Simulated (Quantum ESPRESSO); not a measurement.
# Energy and gap at +3 % biaxial strain: honeycomb SiC, 1 layer

**Set-up.** Quantum ESPRESSO 7.5 driven by ASE, PBE, GBRV ultrasoft, ESM (bc1); atomic heights clamped; cell area 8.304 Å² at zero strain.

| strain (%) | energy (meV a cell) | gap on the mesh (eV) |
| --- | --- | --- |
| −3 | 117.10 | 2.735 |
| −1.5 | 27.71 | 2.639 |
| 0 | 0.00 | 2.548 |
| +1.5 | 26.70 | 2.421 |

To predict: What are energy and gap at +3 %, and how stiff is the sheet?

**Fit.** About zero, E'' = (27.71 + 26.70 − 2 × 0.00)/1.5² = 24.18 meV per %² and E' = (26.70 − 27.71)/3 = −0.34 meV per %. With E = A K ε², where K = (C11 + C22)/2 + C12 (C11 + C12 for a hexagonal sheet), K = 24.18 × 10/(2 × 8.304) × 16.02 = 233 N/m. The parabola gives E(+3 %) = 0.00 + 3 × (−0.34) + 4.5 × 24.18 = 107.8 meV. Continuing the last slope, the gap is 2 × 2.421 − 2.548 = 2.294 eV.

**The withheld run.** E = 101.2 meV and the gap 2.287 eV. The parabola misses by +6.6 meV, too high, since bonds soften under tension. The gap's line misses by +0.007 eV.

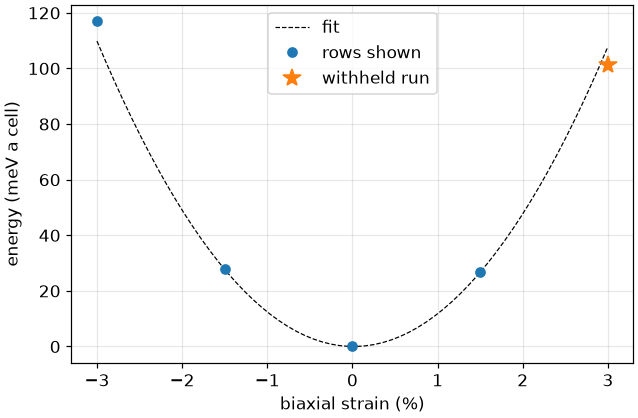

The rows shown, the fit and the withheld run.

**Limits.** Clamped heights stiffen sheets with several planes. Semilocal gap, no spin-orbit coupling.

Cost of the run (Quantum ESPRESSO, whole script of 5 runs, PBE, SiC, k-mesh 12×12×1, cutoff 40 Ry): 53 s of wall time on 2 MPI ranks of Intel Xeon 6975P-C (Granite Rapids), shared host.
